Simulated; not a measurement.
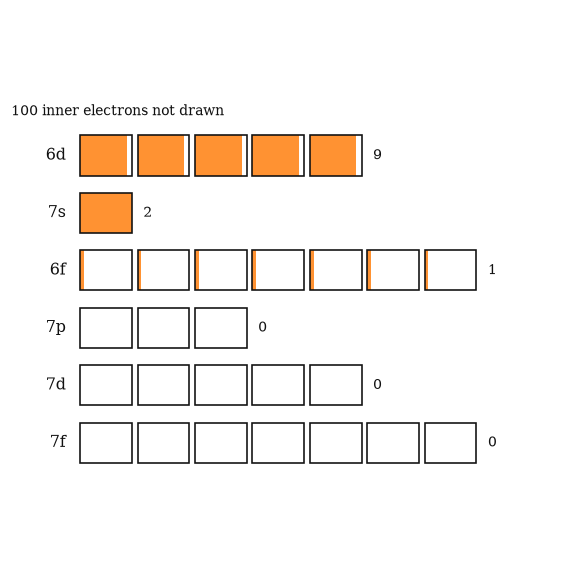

**Figure 1.** The outer shells as the input fills them: a box for each of the 2l + 1 orbitals, shaded by the share of the shell that is filled, with the electron count at the right.

# Cn: atomic calculation

System: Cn, configuration [Rn] 5f14 6d9 7s2 6f1 7p0 7d0 7f0.
Method: scalar-relativistic Kohn-Sham, BLYP, spin-polarised, spherical densities, point nucleus (a radial solver).

### Input
```
Z 112
configuration [Rn] 5f14 6d9 7s2 6f1 7p0 7d0 7f0
relativity scalar-relativistic
functional b88,lyp
spin polarised
nucleus point
c 137.035999084
```

Energies in input and log are in hartree, lengths in bohr.

The run was one of a batch that the task file lists, launched with:
```bash
python <driver script> task.json out
```

### Log
```
1s      1   1.0000       -7122.85734026
2s      1   1.0000       -1450.86005055
2p      1   3.0000       -1080.11309476
3s      1   1.0000        -388.53605353
3p      1   3.0000        -289.88771710
3d      1   5.0000        -231.97304011
4s      1   1.0000        -110.97647005
4p      1   3.0000         -79.16698547
4d      1   5.0000         -57.13727946
4f      1   7.0000         -36.67938385
5s      1   1.0000         -28.88707552
5p      1   3.0000         -18.33666736
5d      1   5.0000         -10.32601160
5f      1   7.0000          -3.00685151
6s      1   1.0000          -5.40437060
6p      1   3.0000          -2.59266513
6d      1   5.0000          -0.61623888
7s      1   1.0000          -0.62498644
6f      1   1.0000          -0.01372784
7p      1   0.0000          -0.40806392
7d      1   0.0000          -0.09387936
7f      1   0.0000          -0.02197482
1s      2   1.0000       -7122.85734659
2s      2   1.0000       -1450.85867407
2p      2   3.0000       -1080.11176888
3s      2   1.0000        -388.53544751
3p      2   3.0000        -289.88711429
3d      2   5.0000        -231.97199826
4s      2   1.0000        -110.97522177
4p      2   3.0000         -79.16590984
4d      2   5.0000         -57.13599779
4f      2   7.0000         -36.67814590
5s      2   1.0000         -28.88420678
5p      2   3.0000         -18.33411889
5d      2   5.0000         -10.32351132
5f      2   7.0000          -3.00245512
6s      2   1.0000          -5.39503834
6p      2   3.0000          -2.57553762
6d      2   4.0000          -0.59657409
7s      2   1.0000          -0.61134107
6f      2   0.0000          -0.03458073
7p      2   0.0000          -0.40806392
7d      2   0.0000          -0.09387936
7f      2   0.0000          -0.02197482
Etot -47071.51845161722
Ekin 63580.403675297726
Encl -126654.92271422496
Eh 16689.383835107765
Exc -686.3832477977546
err 0.00018667615239705387
it 170
```

### What the run reported

```
                   quantity                                                                 value
                    outcome                                                         not converged
               total energy                                                   −47071.5185 hartree
             kinetic energy                                                    63580.4037 hartree
    electron–nucleus energy                                                  −126654.9227 hartree
             Hartree energy                                                    16689.3838 hartree
exchange–correlation energy                                                   −686.383248 hartree
             SCF iterations                                                                   170
                   hardware  1 thread of Arm Neoverse N1, 77 GiB of memory available, shared host
                  wall time                                                                 5.4 s
```

### What went wrong

The run did not meet its convergence test in 170 iterations, so its last values are not results.
